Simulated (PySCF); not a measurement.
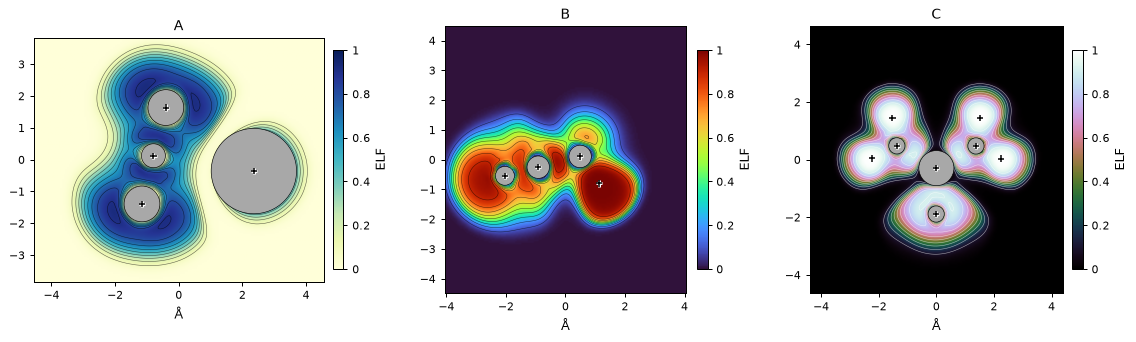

The ELF of 3 systems, each on a plane through atoms (crosses mark nuclei in the plane; grey discs cover the cores).

Method: wB97M-D3(BJ)/def2-TZVPD, SCF density, gas phase in PySCF.

System 1: CKS2 (charge +1), the molecular plane. Geometry: PBE0-D3(BJ)/def2-SVPD.

```xyz
4

S    -1.6291    0.4245   -0.7752
C    -0.3442   -0.0137   -0.0001
S     0.9177   -0.4620    0.7926
K    -2.4186   -1.2351    2.0977
```

System 2: C2H3N···CO (SMILES CC#N.[C-]#[O+]), the plane of atoms C2, C1 and H6. Geometry: PBE0-D3(BJ)/def2-SVPD.

| atom | x (Å) | y (Å) | z (Å) |
| --- | --- | --- | --- |
| C | -0.4454 | 0.1262 | 0.2095 |
| C | 0.9969 | 0.0530 | 0.0523 |
| N | 2.1445 | -0.0041 | -0.0738 |
| H | -0.9435 | -0.5312 | -0.5160 |
| H | -0.7314 | -0.1855 | 1.2231 |
| H | -0.7908 | 1.1563 | 0.0468 |
| C | -2.5457 | -1.8908 | -2.2948 |
| O | -3.1471 | -2.4564 | -3.0629 |

System 3: BeH6O3 (charge +2), the plane of atoms Be1, O5 and H7. Geometry: PBE0-D3(BJ)/def2-SVPD.

```xyz
10

Be    1.5170   -0.6841   -1.1460
O     1.9912    0.8091   -0.9884
H     2.6715    1.0990   -0.3511
H     1.6896    1.5959   -1.4803
O     0.4375   -1.0909   -2.2178
H    -0.0159   -0.5199   -2.8663
H     0.1032   -2.0004   -2.3365
O     2.1430   -1.8016   -0.1986
H     2.9027   -2.3762   -0.4146
H     1.8306   -2.0351    0.6972
```

Q: Which map belongs to which system?

A: Panel A is system 1, CKS2: the plane holds S, C and K. C–S (1.56 Å): the ELF peaks at about 0.90 between the atoms (localised, covalent bonding). Panel B is system 2, C2H3N···CO: the plane holds C, N and H. C–N (1.16 Å): the ELF peaks at about 0.85 between the atoms; a multiple bond. Panel C is system 3, BeH6O3: the plane holds Be, O and H. Be–O (1.57 Å): the ELF peaks at about 0.90 between the atoms (a shared but strongly polarised pair).

Time and hardware: 3 timed runs behind this (inputs of 4 to 10 atoms) needed 38 s to 2 min of wall time each, on one thread of various Arm Neoverse processors. The hosts were shared, so the times are rough.
